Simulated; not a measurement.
# O on Pb(110): the work function

The potential energy of an electron, averaged over planes parallel to the surface, for a clean slab of Pb(110) and one with O on its upper face (PBE). Zero is each slab's Fermi level.

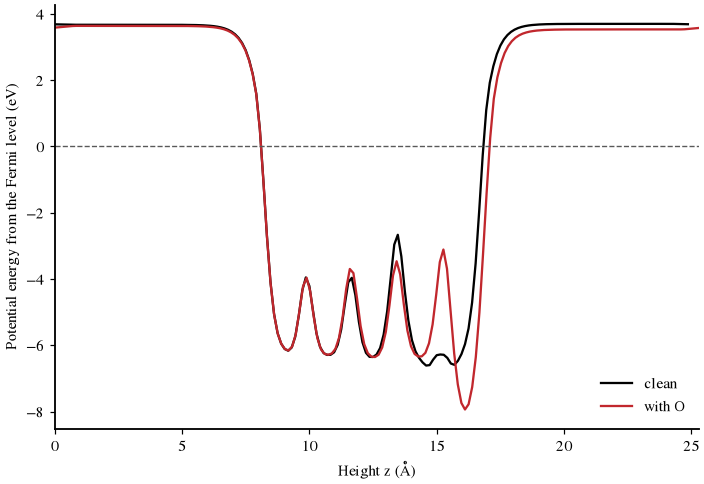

There is one O atom to 34.7 Å² of surface. O lowers the work function of the covered face from 3.70 to 3.53 eV; the bare lower face of the same slab stays at 3.64 eV. A drop means that the layer carries a dipole with its positive end outwards, of 0.03 e Å for each adsorbate. The slopes at the cell's edges are the counter-step of the dipole correction.

Unless a measurement is named, the values are calculated.

What the underlying runs cost (PBE, cutoff 420 eV), all on 4 threads of Arm Neoverse V1, shared host:

| run | formula | atoms | k-mesh | wall time |
| --- | --- | --- | --- | --- |
| relaxation of atoms | Pb | 5 | 6×9×1 | 31 s |
| relaxation of atoms and DOS | Pb10O | 22 | 3×5×1 | 7.3 min |
